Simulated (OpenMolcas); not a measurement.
**HNO3 (peroxynitrous acid): a chain of runs**

We compute a single-point energy (HF/ANO-L-VDZP), then the energy (CASSCF(6,6)/ANO-L-VDZP), then a single-point energy (CASPT2(6,6)/ANO-L-VDZP) of HNO3 (peroxynitrous acid). 

The calculation is run with OpenMolcas 26.06.

## (1) The molecule

The species is HNO3 (5 atoms), meant as a singlet with charge 0. As SMILES, `O=NOO`. The shape is that of a PBE0-D4/def2-TZVP optimisation. This is one conformer, not always the lowest.

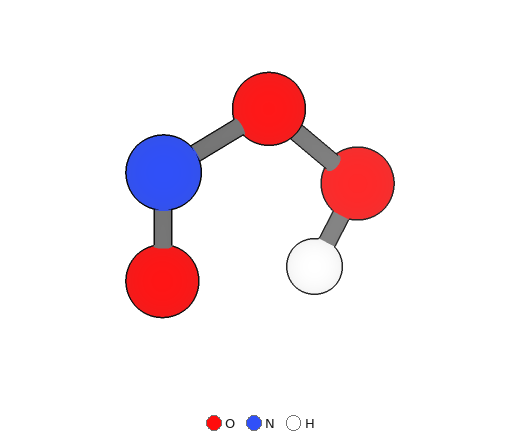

The structure, seen from a chosen angle (oxygen red, nitrogen blue, hydrogen white).

## (2) The energy at HF/ANO-L-VDZP (run 1)

Contents of step1.input:

```
&GATEWAY
 Coord
 5
 bohr
 O      0.25766416    -1.57850713     1.85015526
 N     -1.64740654    -1.18731492     0.75738333
 O     -1.46470782     0.54524268    -1.11304869
 O      0.96111471     1.56257674    -1.41266476
 H      1.89335440     0.65800264    -0.08178735
 Basis = ANO-L-VDZP
 Group = NoSym

&SEWARD

&SCF
 PrOrbitals = 0
```

Run with:

```sh
$ export MOLCAS_MEM=1860
$ pymolcas step1.input > step1.log
```

What it wrote:

```text
--- Start Module: gateway ---
[...]
--- Stop Module: gateway /rc=_RC_ALL_IS_WELL_ ---
--- Start Module: seward ---
[...]
      Basis functions           61
--- Stop Module: seward /rc=_RC_ALL_IS_WELL_ ---
[...]
--- Start Module: scf ---
[...]
       Convergence after  14 Iterations
[...]
::    Total SCF energy                               -279.4917476031
[...]
      Total spin, S                                     0.0000000000
[...]
      Total electronic charge=   32.000000
      Total            charge=   -0.000000
[...]
      Dipole Moment (debye):
      Origin of the operator (angstrom)=   -0.2108   -0.0630   -0.0024
                   X=  6.6039E-01               Y= -4.1111E-01               Z=  6.8654E-01           Total=  1.0375E+00
      Quadrupole Moment (debye*angstrom):
[...]
--- Stop Module: scf /rc=_RC_ALL_IS_WELL_ ---
[...]
```

Wall time 6 s (1 thread of Arm Neoverse V1, shared host); peak memory 0.4 GiB.

## (3) A single-point energy at CASSCF(6,6)/ANO-L-VDZP (run 2)

Contents of step2.input:

```
&GATEWAY
Coord
5
bohr
O      0.25766416    -1.57850713     1.85015526
N     -1.64740654    -1.18731492     0.75738333
O     -1.46470782     0.54524268    -1.11304869
O      0.96111471     1.56257674    -1.41266476
H      1.89335440     0.65800264    -0.08178735
Basis
ANO-L-VDZP
Group
NoSym
&SEWARD
&RASSCF
FileOrb
$CurrDir/step1.ScfOrb
Spin
1
Nactel
6 0 0
Inactive
13
Ras2
6
OrbListing
Nothing
```

Run with:

```sh
$ export MOLCAS_MEM=1860
$ pymolcas step2.input > step2.log
```

What it wrote:

```text
--- Start Module: gateway ---
[...]
--- Stop Module: gateway /rc=_RC_ALL_IS_WELL_ ---
--- Start Module: seward ---
[...]
      Basis functions           61
--- Stop Module: seward /rc=_RC_ALL_IS_WELL_ ---
[...]
--- Start Module: rasscf ---
[...]
      Number of active orbitals                  6
[...]
      Spin quantum number                      0.0
[...]
      Active orbitals                            6
[...]
      Number of CSFs                           175
[...]
      Number of root(s) required                 1
[...]
 ###    WARNING: Large orbital rotation.                                     ###
 ###############################################################################
      Molecular orbital  18 of symmetry 1 MO space 2  weight is    0.209127
[...]
      Convergence after 38 iterations
[...]
      printout of CI-coefficients larger than  0.05 for root  1
      energy=    -279.592917
      conf/sym  111111     Coeff  Weight
             1  222000  -0.96340 0.92814
            11  220200   0.05012 0.00251
            20  2udu0d  -0.06854 0.00470
            34  202002   0.10319 0.01065
            41  022200   0.19318 0.03732
            48  2uud0d  -0.07434 0.00553
      Natural orbitals and occupation numbers for root  1
      sym 1:   1.917906   1.962772   1.972749   0.097861   0.010898   0.037813
      ************************************************************************************************************************
      *                                                    Final results                                                     *
[...]
::    RASSCF root number  1 Total energy:   -279.59291744
[...]
      Total electronic charge=   32.000000
      Total            charge=   -0.000000
[...]
      Dipole Moment (debye):
      Origin of the operator (angstrom)=   -0.2108   -0.0630   -0.0024
                   X=  9.1628E-01               Y= -2.8604E-01               Z=  6.3504E-01           Total=  1.1509E+00
      Quadrupole Moment (debye*angstrom):
[...]
--- Stop Module: rasscf /rc=_RC_ALL_IS_WELL_ ---
[...]
```

Wall time 9 s (1 thread of Arm Neoverse V1, shared host); peak memory 0.4 GiB.

## (4) The energy at CASPT2(6,6)/ANO-L-VDZP (ipea shift 0.25 Eh, pt2 variant SS) (run 3)

Contents of step3.inp:

```
* HNO3 CASPT2
>>> EXPORT MOLCAS_PRINT=2
&GATEWAY
Coord
5
bohr
O      0.25766416    -1.57850713     1.85015526
N     -1.64740654    -1.18731492     0.75738333
O     -1.46470782     0.54524268    -1.11304869
O      0.96111471     1.56257674    -1.41266476
H      1.89335440     0.65800264    -0.08178735
Basis=ANO-L-VDZP
Group=NoSym
&SEWARD
&RASSCF
FileOrb=$CurrDir/step2.RasOrb
Spin=1
Nactel=6 0 0
Inactive=13
Ras2=6
OrbListing=Nothing
&CASPT2
Imaginary=0.2
```

Run with:

```sh
$ export MOLCAS_MEM=1860
$ pymolcas step3.inp > step3.log
```

What it wrote:

```text
--- Start Module: gateway ---
[...]
--- Stop Module: gateway /rc=_RC_ALL_IS_WELL_ ---
[...]
      Basis functions           61
[...]
--- Start Module: rasscf ---
[...]
      Number of active orbitals                  6
[...]
      Spin quantum number                      0.0
[...]
      Active orbitals                            6
[...]
      Number of CSFs                           175
[...]
      Number of root(s) required                 1
[...]
      Convergence after  4 iterations
[...]
      printout of CI-coefficients larger than  0.05 for root  1
      energy=    -279.592917
      conf/sym  111111     Coeff  Weight
             1  222000  -0.96340 0.92814
            11  220200   0.05012 0.00251
            20  2udu0d  -0.06854 0.00470
            34  202002   0.10319 0.01065
            41  022200   0.19318 0.03732
            48  2uud0d  -0.07434 0.00553
      Natural orbitals and occupation numbers for root  1
      sym 1:   1.917905   1.962771   1.972749   0.097862   0.010898   0.037814
      ************************************************************************************************************************
      *                                                    Final results                                                     *
[...]
::    RASSCF root number  1 Total energy:   -279.59291745
[...]
      Total electronic charge=   32.000000
      Total            charge=   -0.000000
[...]
      Dipole Moment (debye):
      Origin of the operator (angstrom)=   -0.2108   -0.0630   -0.0024
                   X=  9.1626E-01               Y= -2.8602E-01               Z=  6.3506E-01           Total=  1.1509E+00
      Quadrupole Moment (debye*angstrom):
[...]
--- Stop Module: rasscf /rc=_RC_ALL_IS_WELL_ ---
[...]
--- Start Module: caspt2 ---
[...]
      E2 (Variational):          -0.6309053954
      Total energy:            -280.2238228417
[...]
      Reference weight:           0.84457
[...]
::    CASPT2 Root  1     Total energy:   -280.22382284
[...]
--- Stop Module: caspt2 /rc=_RC_ALL_IS_WELL_ ---
[...]
```

Wall time 6.6 s (1 thread of Arm Neoverse V1, shared host); peak memory 0.4 GiB.

## (5) Outcome

| quantity | value |
| --- | --- |
| run 1, HF/ANO-L-VDZP: total energy | -279.49175 Eh |
| run 1, HF/ANO-L-VDZP: dipole moment | 1.04 D |
| run 1, HF/ANO-L-VDZP: HOMO energy | -13.68 eV |
| run 1, HF/ANO-L-VDZP: LUMO energy | 1.80 eV |
| run 1, HF/ANO-L-VDZP: HOMO–LUMO gap | 15.47 eV |
| run 2, CASSCF(6,6)/ANO-L-VDZP: total energy | -279.59292 Eh |
| run 2, CASSCF(6,6)/ANO-L-VDZP: dipole moment (CASSCF density) | 1.15 D |
| run 3, CASPT2(6,6)/ANO-L-VDZP: total energy | -280.22382 Eh |
| run 3, CASPT2(6,6)/ANO-L-VDZP: dipole moment (CASSCF density) | 1.15 D |

**Reading.** Mulliken charges (run 1, HF/ANO-L-VDZP) run from -0.23 on O1 to +0.26 on N2; they depend strongly on the basis.
